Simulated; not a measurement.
# Simulated STM of Al(110)-(3x1)-Cu surface alloy, part 3 of 3

What would an STM show on Al(110)-(3x1)-Cu surface alloy at several biases?

Plane-wave DFT, PBE, built-in PAW (the session's first sound run).

So far, work function, upper face (eV): step 2 (relaxing the slab) 4.17; step 3 (band densities for the images) 4.21.

### Step 4. Another functional: hamiltonian.xc = "r2scan"

This step: plane-wave DFT, r2SCAN, built-in PAW; Tersoff-Hamann images, but for the change named below.

The geometry is kept and the functional is r2SCAN; other changes against the main runs: but for the change named below files and cutoff 420 → 500.

Contents of input.yaml:

```yaml
crystal:
  lattice:
    - [4.05, 0.0, 0.0]
    - [0.0, 8.5913473914, 0.0]
    - [0.0, 0.0, 23.2035649276]
  atoms:
    - { symbol: Al, position: [0.0, 1.7e-09, 0.3663230209] }
    - { symbol: Al, position: [0.0, 0.3333333317, 0.3663230209] }
    - { symbol: Al, position: [0.0, 0.6666666667, 0.3663230209] }
    - { symbol: Al, position: [0.5, 0.1666666667, 0.4280329882] }
    - { symbol: Al, position: [0.5, 0.5000000017, 0.4280329882] }
    - { symbol: Al, position: [0.5, 0.8333333317, 0.4280329882] }
    - { symbol: Al, position: [0.0, -0.0015621045, 0.4873353728] }
    - { symbol: Al, position: [0.0, 0.3348954379, 0.4873353728] }
    - { symbol: Al, position: [0.0, 0.6666666667, 0.4856733287] }
    - { symbol: Al, position: [0.5, 0.1666666667, 0.5495005046] }
    - { symbol: Al, position: [0.5, 0.50420455, 0.5543115274] }
    - { symbol: Al, position: [0.5, 0.8291287833, 0.5543115274] }
    - { symbol: Al, position: [0.0, -0.0034388564, 0.6061924925] }
    - { symbol: Al, position: [0.0, 0.3367721897, 0.6061924925] }
    - { symbol: Cu, position: [0.0, 0.6666666667, 0.5912118902] }
kpoints:
  mp_grid: { grid: [16, 8, 1] }
hamiltonian:
  xc: r2scan
scf:
  occupations: { method: fermi_dirac, width: 0.05 }
  convergence: { dr2_threshold: 1.0e-09 }
  n_extra_bands: 30
efield:
  axis: 3
  dipole_correction: true
  ramp_position: 0.97
  ramp_width: 0.06
output:
  band_densities: [{ e_range: [-1.0, 0] }, { e_range: [0, 1.0] }]
  write_potential: true
  write_density: true
  volumetric_format: npy
```

On the command line:

```bash
dft run input.yaml --threads 4 --pin off --max-ram 6144MiB --backend cpu --events-out ev --progress --plain --runs-dir out
```

Numbers of over 12 decimals in the logs are rounded to 6 here.

Log:

```text
[...]
Crystal: 15 atoms, lattice volume = 807.367 Å³
Basis set: ecut = 500 eV, 20597 PW (Γ), exchange–correlation on 120×256×720 points (64 copies of the dense FFT grid, shifted against one another)
Bands: 61, of which v1, the nominal top of the filled ones, is band 31 counted from 1 (30 counted from 0)
Symmetry: 4 space group operations
[...]
k-points: 45 of 128
[...]
SCF iter   1: F=—  HF=-14192.285013 eV  |F-HF|=—  |Δ(HF+E_count)|=         —  Δρ=6.56e-3  dr2=2.92e-1  dr2_τ=4.96e-2  ethr=1.77e-3  p=-0.025 e·Å  D=-5.70e-3 V/Å  ΔV_dip=0.13 eV  dr2_dipole=7.04e-3  V_vac-E_F(+/−)=4.13/4.00 eV  ⟨swp⟩=7.9  Hψ=14902  notcnv=0  defer=566
[...]
SCF iter  12: F=-14192.357570 eV  HF=-14192.357570 eV  |F-HF|=7.28e-12  |Δ(HF+E_count)|=  1.29e-10  Δρ=2.39e-8  dr2=3.92e-12  dr2_τ=3.80e-14  ethr=1.00e-12  p=-0.037 e·Å  D=-8.21e-3 V/Å  ΔV_dip=0.19 eV  dr2_dipole=2.51e-14  V_vac-E_F(+/−)=4.27/4.08 eV  ⟨swp⟩=5.2  Hψ=8095  notcnv=0
SCF 1 converged in 12 iterations: F = -14192.357570 eV  dr2 = 3.92e-12
[...]
SCF converged after 12 iterations
an eigenvalue changed by more than its tolerance at an iteration that met the thresholds in force, so the SCF went on 1 time: the last check found none over its tolerance
Free energy (F): -14192.357570 eV
[...]
Internal energy: -14192.311106 eV  (E = F + TS)
E sigma→0 (E₀):  -14192.334338 eV
Entropy (-TS):   -0.046464 eV (-3.098 meV/atom)
Fermi energy:    -0.337946 eV
Dipole field:    D = -0.008213 V/Å  (p = -0.036646 e·Å, saw-weighted, corrected)
Work function:   Φ+ = 4.2724 eV   Φ− = 4.0818 eV
[...]
--- Band table (eV; the first three rows and the last of 45) ---
  k-point 0: bands = [... 27 lower, -0.8457, -0.7895, -0.7377, -0.4960, 0.6857, 0.8413, 0.9133, 1.0536, ... 26 higher]
  k-point 1: bands = [... 27 lower, -0.8461, -0.5078, -0.3009, -0.0464, 0.4307, 0.5197, 0.6073, 0.8677, ... 26 higher]
  k-point 2: bands = [... 27 lower, -0.6716, -0.3293, -0.0404, 0.0971, 0.1861, 0.2859, 0.6082, 0.9736, ... 26 higher]
  k-point 44: bands = [... 27 lower, -2.5756, -1.8105, -1.2509, -1.1413, -0.7078, 0.3828, 0.5108, 0.7418, ... 26 higher]
--- Band densities, each state counted as filled ---
  window                                       electrons  max residual (eV)  cut levels
  e_range: [-1, 0]                              6.140625             2.1e-6           0
  e_range: [0, 1]                               6.531250             4.6e-4           0
```

Run time: 1.7 min. Hardware: 4 threads of Intel Xeon Platinum 8488C (Sapphire Rapids), shared host; peak memory 4.8 GiB.

Numbers from this step:

- energy at zero smearing: -14192.3343 eV
- work function, upper face: 4.272 eV
- work function, lower face: 4.082 eV
- dipole along the normal: -0.03665 e·Å
- decay constant at -1 V: 1.142 Å⁻¹
- decay constant at +1 V: 1.068 Å⁻¹
- step between the vacuum levels: 0.1906 eV

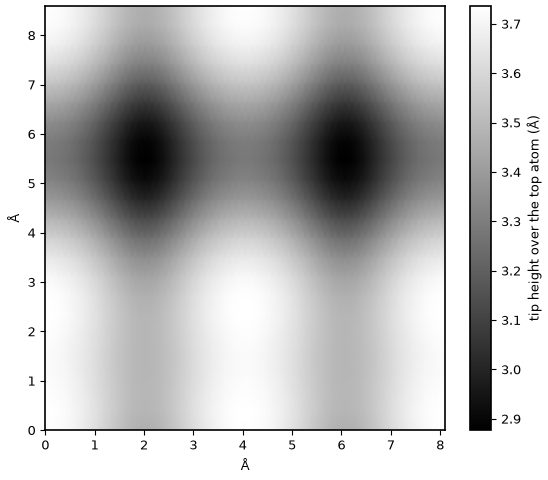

Tip height over the top atom over a1 and a2. Constant current at the density 8.781e-05 e/Å^3, sample bias -1 V. The cell is repeated, with its origin at the lower left corner.

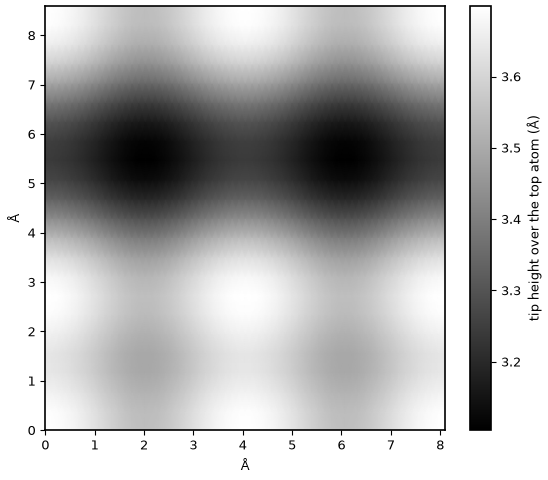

Tip height over the top atom over a1 and a2. Constant current at the density 1.343e-04 e/Å^3, sample bias +1 V. The cell is repeated, with its origin at the lower left corner.

The work function comes to 4.27 eV, +0.07 eV from the first level.

### Step 5. Another functional: hamiltonian.xc = "rpbe"

This step: plane-wave DFT, RPBE, built-in PAW; Tersoff-Hamann images, but for the change named below.

The geometry is kept and the functional is RPBE; other changes against the main runs: but for the change named below files.

input.yaml, as its differences from that of step 4:

```diff
@@ -24,3 +24,3 @@
 hamiltonian:
-  xc: r2scan
+  xc: rpbe
 scf:
```

Log:

```text
[...]
Crystal: 15 atoms, lattice volume = 807.367 Å³
Basis set: ecut = 420 eV, 15773 PW (Γ)
Bands: 61, of which v1, the nominal top of the filled ones, is band 31 counted from 1 (30 counted from 0)
Symmetry: 4 space group operations
[...]
k-points: 45 of 128
[...]
SCF iter   1: F=—  HF=-14192.979119 eV  |F-HF|=—  |Δ(HF+E_count)|=         —  Δρ=1.56e-3  dr2=5.85e-2  ethr=1.77e-3  p=-0.025 e·Å  D=-5.70e-3 V/Å  ΔV_dip=0.13 eV  dr2_dipole=4.07e-3  V_vac-E_F(+/−)=4.04/3.91 eV  ⟨swp⟩=8.3  Hψ=14784  notcnv=0  defer=576
[...]
SCF iter  10: F=-14192.972227 eV  HF=-14192.972227 eV  |F-HF|=3.04e-10  |Δ(HF+E_count)|=   1.85e-8  Δρ=1.92e-7  dr2=3.35e-10  ethr=1.64e-12  p=-0.031 e·Å  D=-6.85e-3 V/Å  ΔV_dip=0.16 eV  dr2_dipole=1.49e-11  V_vac-E_F(+/−)=4.12/3.96 eV  ⟨swp⟩=22.4  Hψ=18529  notcnv=0
SCF 1 converged in 10 iterations: F = -14192.972227 eV  dr2 = 3.35e-10
[...]
SCF converged after 10 iterations
Free energy (F): -14192.972227 eV
[...]
Internal energy: -14192.922222 eV  (E = F + TS)
E sigma→0 (E₀):  -14192.947225 eV
Entropy (-TS):   -0.050005 eV (-3.334 meV/atom)
Fermi energy:    -0.220126 eV
Dipole field:    D = -0.006854 V/Å  (p = -0.030579 e·Å, saw-weighted, corrected)
Work function:   Φ+ = 4.1230 eV   Φ− = 3.9640 eV
[...]
--- Band table (eV; the first three rows and the last of 45) ---
  k-point 0: bands = [... 27 lower, -0.6582, -0.6482, -0.5543, -0.3701, 0.6905, 0.8389, 0.9932, 1.0501, ... 26 higher]
  k-point 1: bands = [... 27 lower, -0.7105, -0.3761, -0.1464, 0.0601, 0.4362, 0.6274, 0.6459, 0.8746, ... 26 higher]
  k-point 2: bands = [... 27 lower, -0.5166, -0.2334, 0.0555, 0.1825, 0.2289, 0.4060, 0.6697, 0.9717, ... 26 higher]
  k-point 44: bands = [... 27 lower, -2.3750, -1.5700, -1.0724, -1.0678, -0.5249, 0.4434, 0.5922, 0.6683, ... 26 higher]
--- Band densities, each state counted as filled ---
  window                                       electrons  max residual (eV)  cut levels
  e_range: [-1, 0]                              6.609375             7.6e-6           0
  e_range: [0, 1]                               6.875000             5.0e-4           0
```

Wall time 46 s (4 threads); peak memory 3 GiB.

This step gave:

* energy at zero smearing: -14192.9472 eV
* work function, upper face: 4.123 eV
* work function, lower face: 3.964 eV
* dipole along the normal: -0.03058 e·Å
* decay constant at -1 V: 1.077 Å⁻¹
* decay constant at +1 V: 1.010 Å⁻¹
* step between the vacuum levels: 0.1590 eV

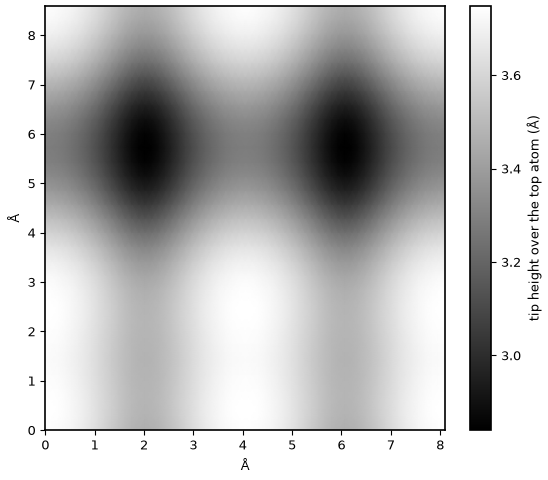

Tip height over the top atom over a1 and a2. Constant current at the density 1.079e-04 e/Å^3, sample bias -1 V. The cell is repeated, with its origin at the lower left corner.

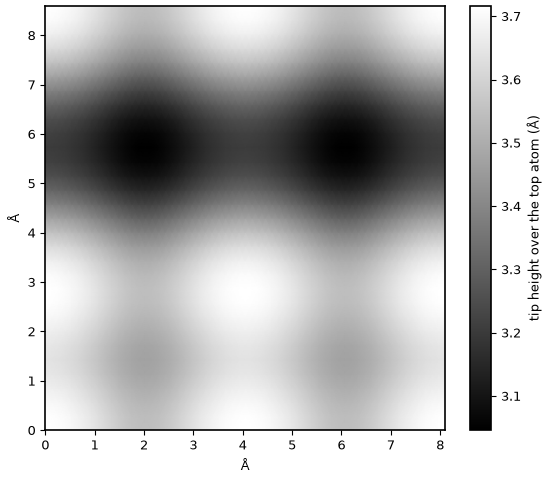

Tip height over the top atom over a1 and a2. Constant current at the density 1.745e-04 e/Å^3, sample bias +1 V. The cell is repeated, with its origin at the lower left corner.

The work function comes to 4.12 eV, -0.08 eV from the first level.

### Step 6. The same run with other settings

This step: plane-wave DFT, PBE, built-in PAW; Tersoff-Hamann images.

A run with a changed input: it repeats the earlier run that gave the images with kpoints.mp_grid.grid from [16, 8, 1] to [4, 2, 1]; its output block differs too.

input.yaml, as its differences from that of step 5:

```diff
@@ -22,5 +22,5 @@
 kpoints:
-  mp_grid: { grid: [16, 8, 1] }
+  mp_grid: { grid: [4, 2, 1] }
 hamiltonian:
-  xc: rpbe
+  xc: pbe
 scf:
```

Log:

```text
[...]
Crystal: 15 atoms, lattice volume = 807.367 Å³
Basis set: ecut = 420 eV, 15773 PW (Γ)
Bands: 61, of which v1, the nominal top of the filled ones, is band 31 counted from 1 (30 counted from 0)
Symmetry: 4 space group operations
[...]
k-points: 6 of 8
[...]
SCF iter   1: F=—  HF=-14146.207137 eV  |F-HF|=—  |Δ(HF+E_count)|=         —  Δρ=2.31e-3  dr2=4.46e-1  ethr=1.77e-3  p=-0.025 e·Å  D=-5.70e-3 V/Å  ΔV_dip=0.13 eV  dr2_dipole=2.76e-2  V_vac-E_F(+/−)=4.32/4.19 eV  ⟨swp⟩=8.3  Hψ=2038  notcnv=0  defer=58
[...]
SCF iter  11: F=-14146.160941 eV  HF=-14146.160941 eV  |F-HF|=1.73e-10  |Δ(HF+E_count)|=   1.12e-9  Δρ=9.48e-8  dr2=1.40e-10  ethr=1.64e-12  p=-0.031 e·Å  D=-7.04e-3 V/Å  ΔV_dip=0.16 eV  dr2_dipole=1.89e-12  V_vac-E_F(+/−)=4.19/4.02 eV  ⟨swp⟩=19.7  Hψ=2179  notcnv=0
SCF 1 converged in 11 iterations: F = -14146.160941 eV  dr2 = 1.40e-10
[...]
SCF converged after 11 iterations
Free energy (F): -14146.160941 eV
[...]
Internal energy: -14146.092890 eV  (E = F + TS)
E sigma→0 (E₀):  -14146.126915 eV
Entropy (-TS):   -0.068052 eV (-4.537 meV/atom)
Fermi energy:    -0.357986 eV
Dipole field:    D = -0.007040 V/Å  (p = -0.031412 e·Å, saw-weighted, corrected)
Work function:   Φ+ = 4.1852 eV   Φ− = 4.0218 eV
[...]
--- Band table (eV; the first three rows and the last of 6) ---
  k-point 0: bands = [... 27 lower, -0.6611, -0.5484, -0.4558, -0.3812, 0.7175, 0.8981, 1.0125, 1.0211, ... 26 higher]
  k-point 1: bands = [... 27 lower, -0.4238, -0.3385, -0.2426, 0.0015, 0.9938, 1.0738, 1.5177, 1.6013, ... 26 higher]
  k-point 2: bands = [... 27 lower, -1.2708, -0.9208, -0.7935, -0.2742, -0.1000, 0.3391, 0.5105, 0.7619, ... 26 higher]
  k-point 5: bands = [... 27 lower, -2.3554, -1.5638, -1.0826, -1.0783, -0.4708, 0.4538, 0.6151, 0.6281, ... 26 higher]
--- Band densities, each state counted as filled ---
  window                                       electrons  max residual (eV)  cut levels
  e_range: [-1, 0]                              7.750000             4.7e-6           0
  e_range: [0, 1]                               5.500000             9.3e-5           0
```

It took 5.5 s on 4 threads; peak memory 1.3 GiB; 20 s of CPU time.

| quantity | this run | earlier run | difference |
| --- | --- | --- | --- |
| work function, upper face (eV) | 4.185 | 4.206 | -0.021 |
| work function, lower face (eV) | 4.022 | 4.036 | -0.014 |
| dipole along the normal (e·Å) | -0.03141 | -0.03267 | 0.0013 |
| decay constant at -1 V (Å⁻¹) | 1.118 | 1.097 | 0.021 |
| corrugation at -1 V, setpoint from 3.5 Å (Å) | 0.6391 | 0.8886 | -0.25 |
| decay constant at +1 V (Å⁻¹) | 1.013 | 1.032 | -0.020 |
| corrugation at +1 V, setpoint from 3.5 Å (Å) | 0.9557 | 0.6660 | 0.29 |

What moves beyond 0.01 in its unit (for the dipole 0.5 % and 5e-5 e·Å, for corrugations under 0.1 Å a tenth of their size): corrugation at +1 V, setpoint from 3.5 Å (+0.29 Å), corrugation at -1 V, setpoint from 3.5 Å (-0.25 Å), dipole along the normal (+0.00125 e·Å), decay constant at -1 V (+0.0209 Å⁻¹) and work function, upper face (-0.0207 eV), among others.

The change shows in the results, which are not taken further.

### Step 7. A changed input

An input spoilt on purpose, to show how the run answers: it repeats the earlier run that gave the images with efield.ramp_width from 0.06 to 0.9, and scf.max_iter set to 75; its output block differs too.

input.yaml, as its differences from that of step 6:

```diff
@@ -22,3 +22,3 @@
 kpoints:
-  mp_grid: { grid: [4, 2, 1] }
+  mp_grid: { grid: [16, 8, 1] }
 hamiltonian:
@@ -29,2 +29,3 @@
   n_extra_bands: 30
+  max_iter: 75
 efield:
@@ -33,3 +34,3 @@
   ramp_position: 0.97
-  ramp_width: 0.06
+  ramp_width: 0.9
 output:
```

Log:

```text
scf.n_extra_bands = 30 over 31 filled bands (N_el = 61.0): the run solves 61 bands
Engine: dft, x86_64-unknown-linux-gnu
Pseudopotentials: kind: paw
Pseudopotential: Al, paw, valence charge 3, recommended cutoff 420 eV (normal), Al.paw
Pseudopotential: Cu, paw, valence charge 19, recommended cutoff 420 eV (normal), Cu.paw
Functional definition: PBE
  parameter kappa = 0.804
  parameter beta = 0.066725
  exchange = pbe_x(kappa = kappa, mu = beta*pi^2/3)
  correlation = pbe_c(beta = beta)
Crystal: 15 atoms, lattice volume = 807.367 Å³
Basis set: ecut = 420 eV, 15773 PW (Γ)
Bands: 61, of which v1, the nominal top of the filled ones, is band 31 counted from 1 (30 counted from 0)
Symmetry: 4 space group operations
Space group: Pmm2 (ITA 25), of the structure as read, at distance tolerance 9.3e-5 Å
k-points: 45 of 128
Non-local potential: Al, projectors of the file, l = 0: 2, l = 1: 2, l = 2: 1
Non-local potential: Cu, projectors of the file, l = 0: 3, l = 1: 2, l = 2: 3, l = 3: 1
PAW form: soft (Blöchl's): semilocal exchange-correlation on the pseudo side does not see the compensation charge
PAW one-centre angular grid: Al, 110 points (default); XC on 64 Gauss nodes
PAW one-centre angular grid: Cu, 590 points (default); XC on 64 Gauss nodes
Initial density: superposition of atomic densities (neutral atoms: chi_scale 0, normalization atom), corrected by the library's trained network
Initial wavefunctions: pseudopotential atomic-orbital guess
Functional: x = pbe(κ = 0.804, μ = 0.219515), c = pbe(β = 0.066725)
Error: efield: ion 0 (Al) at fractional coordinate 0.3663 along the field axis lies inside the sawtooth ramp with 2 of the planes that the density is read on at each end, [0.9575, 0.8825] — the ramp must sit in vacuum (an ion there feels the fictitious reversed slope); set or move the ramp (efield.ramp_position / ramp_width) or move the geometry
```

The job ended after 0.46 s (4 threads; peak memory 1.1 GiB).

The input was rejected at the start.

The program's message: “Error: efield: ion 0 (Al) at fractional coordinate 0.3663 along the field axis lies inside the sawtooth ramp with 2 of the planes that the density is read on at each end, [0.9575, 0.8825] — the ramp m …”

The fault put into the input: a ramp so wide that it reaches the atoms.

### Step 8. What came out

| Quantity | Value |
| --- | --- |
| work function | 4.21 eV |
| filled states, sample bias -0.3 V, setpoint the mean density at 3.5 Å | corrugation 0.81 Å, highest 0.9 Å off the nearest upper atom (Al) |
| filled states, sample bias -1 V, setpoint the mean density at 3.5 Å | corrugation 0.89 Å, highest over Al |
| filled states, sample bias -2 V, setpoint the mean density at 3.5 Å | corrugation 0.79 Å, highest over Al |
| empty states, sample bias +0.3 V, setpoint the mean density at 3.5 Å | corrugation 0.93 Å, highest over Al |
| empty states, sample bias +1 V, setpoint the mean density at 3.5 Å | corrugation 0.67 Å, highest over Al |
| empty states, sample bias +2 V, setpoint the mean density at 3.5 Å | corrugation 0.62 Å, highest over Al |

What this shows: The bright spots lie over a point to the side of Al or, by bias and height, over Al in the filled states and over Al in the empty states, with corrugations from 0.62 to 0.93 Å. Between 3 and 5 Å the density falls as exp(−2κz) with κ from 1.01 to 1.15 Å⁻¹, so the current drops by a factor of 7.5 to 9.9 per ångström. The Tersoff-Hamann model takes an s-wave tip and leaves out forces between tip and sample. The in-plane cell was held at the value typed in, not relaxed.

[Logs are printed without paths, hosts, clocks, repeated set-up lines and the standing remarks that a program may print on its own settings, such as how far it seeks lower states.]

[Hosts, paths, dates, database ids (printed as entryN), source tags and the programs' standing remarks are cut or masked in the printed files.]
